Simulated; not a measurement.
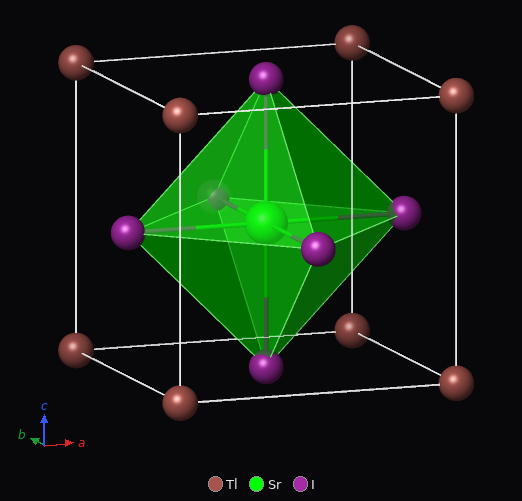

Drawn in the polyhedral manner and seen slightly off an axis. Lines trace the edges of the unit cell.

SrTlI3, a = 6.392 Å, b = 6.392 Å, c = 6.347 Å, α = 90.00°, β = 90.00°, γ = 90.00°. Strictly the space group is P4/mmm (No. 123, within 0.01 Å). It is a distorted form of a primitive cubic structure, space group Pm-3m (No. 221) within 0.25 Å: cubic perovskite. Origin of the cell: a structure type filled with these elements by a generator (whether the compound takes this form wasn't checked). The cell was then strained or its atoms displaced on purpose. An electronic-structure calculation with the program was run on it.

This one geometry was computed with an electronic-structure code (DFT, plane waves, PAW) at three levels of theory: HSE06, r2SCAN and PBE. It was relaxed with r2SCAN and then strained.

How does the band gap change with the level of theory?

PBE: a gap of 2.51 eV, indirect; r2SCAN: a gap of 2.91 eV, indirect; HSE06: a gap of 3.40 eV, indirect.

Collect the results in a table.

| level | cutoff (eV) | k-mesh of the run's cell | gap (eV) | pressure (GPa) |
| --- | --- | --- | --- | --- |
| HSE06 | 420 | 2×2×2 | 3.40 | 0.2 |
| r2SCAN | 500 | 4×4×4 | 2.91 | -0.1 |
| PBE | 420 | 4×4×4 | 2.51 | 0.2 |

Gaps are taken on the k-mesh, the band path or extra points of each run.

Wall times with 5 atoms in the input: PBE single point, 4.6 s; r2SCAN single point, 9.8 s; HSE06 single point, 46 s. They ran on 4 threads of Arm Neoverse V1. Launch command: `dft run input.yaml --threads 4 --pin off --max-ram 4608MiB --backend cpu --events-out ev --progress --plain --runs-dir out`. The times give a sense of scale, and aren't a controlled comparison. The hosts were shared with other jobs. The program was a development build.
